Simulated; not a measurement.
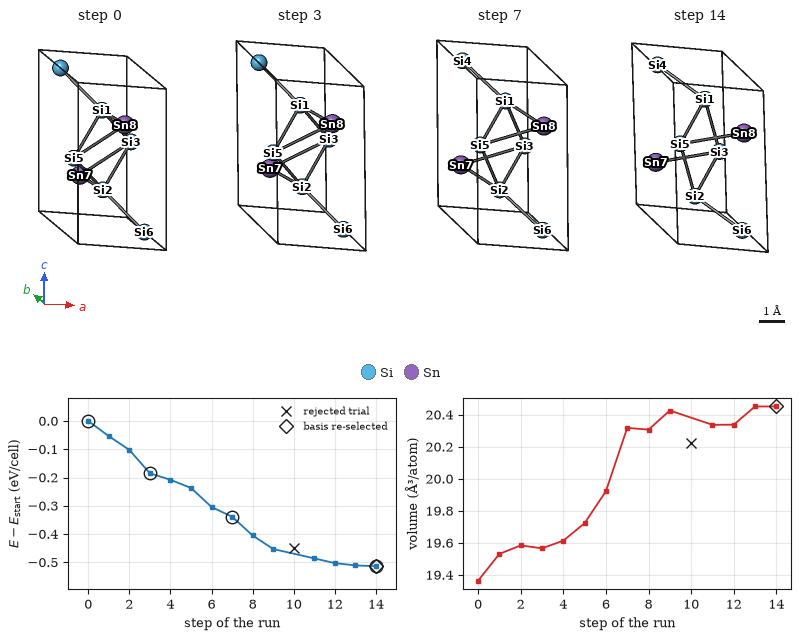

Frames of a relaxation of a crystal of Si₃Sn (a generated structure, set up in P-1) (coarse preliminary run), marked on the history of the run. A ball-and-stick model of the cell of the calculation, seen slightly off an axis.

The calculation used DFT PBE, scalar-relativistic, plane waves, PAW. Set-up: plane-wave cutoff 420 eV; k-point mesh 6 × 4 × 4; occupations gaussian; smearing width 0.1 eV; no spin polarisation; cell and atoms relaxed; force threshold 0.04 eV/Å; at most 70 steps.

### Describe the path.

The largest moves relative to the cell, 1.01 Å, are those of Sn7 and Sn8. Sn8 goes roughly along +a. Largest moves by element: Sn 1.01 Å, Si 0.71 Å. The volume changes by +5.6 %, with a 3.684 → 3.765 Å (+2.2 %), b 6.372 → 6.673 Å (+4.7 %), c 6.651 → 6.615 Å (−0.6 %), α 90.2° → 86.4°, β 97.1° → 99.4°, γ 90.6° → 91.3°. Among the contacts that change: Si3–Si5 3.835 → 2.914 Å, Si1–Si3 2.692 → 3.517 Å, Si4–Si6 2.475 → 3.225 Å, Si3–Sn7 3.325 → 2.776 Å. Bond angles that change, for instance: Si5–Si3–Sn7 127.4° → 169.5°, Si2–Si6–Sn8 150.9° → 121.8°, Si2–Si3–Si5 63.0° → 90.1°. The space group stays P-1 (No. 2). After 12 accepted moves (14 points after the start) the energy has fallen by 0.514 eV per cell of the calculation. Largest force component: 0.1 eV/Å at the start, 0.039 eV/Å at the end. Pressure: 0.51 GPa at the start and 0.04 GPa at the end. The line search rejected the trial step at point 10 of the run. The SCF was repeated once at an unchanged geometry on a basis and grid sized afresh for the cell, which shifted the energy by 3.0 meV per cell of the calculation at most. The run took 5.8 min on 1 thread of Intel(R) Xeon(R) Platinum 8259CL CPU @ 2.50GHz (Skylake/Cascade Lake), with other jobs on the host, peak memory 0.59 GiB. From step 0 to 3: Sn atoms move most (0.38 Å), volume +1.0 %, energy −0.185 eV per cell of the calculation. From step 3 to 7: Si and Sn atoms move most (0.42 Å), volume +3.8 %, energy −0.154 eV per cell of the calculation. From step 7 to 14: Si and Sn atoms move most (0.31 Å), volume +0.7 %, energy −0.175 eV per cell of the calculation.

```tsv
step	E − E(0), meV/atom	largest force component, eV/Å	pressure, GPa	volume, Å³/atom	note
0	0.00	0.1023	0.51	19.364	
1	-6.68	0.1360	-0.18	19.531	
2	-12.77	0.1491	-0.33	19.584	
3	-23.10	0.1984	-0.15	19.566	
4	-26.00	0.2937	0.25	19.614	
5	-29.60	0.1787	-0.05	19.723	
6	-38.01	0.1277	0.08	19.923	
7	-42.34	0.1812	-0.27	20.318	
8	-50.62	0.1943	-0.02	20.307	
9	-56.60	0.1430	-0.44	20.426	
10	-56.07	0.3651	0.42	20.224	rejected
11	-60.75	0.0496	0.05	20.337	
12	-62.85	0.1086	0.19	20.338	
13	-63.84	0.0390	0.02	20.452	
14	-64.21	0.0389	0.04	20.452	same geometry, new basis
```
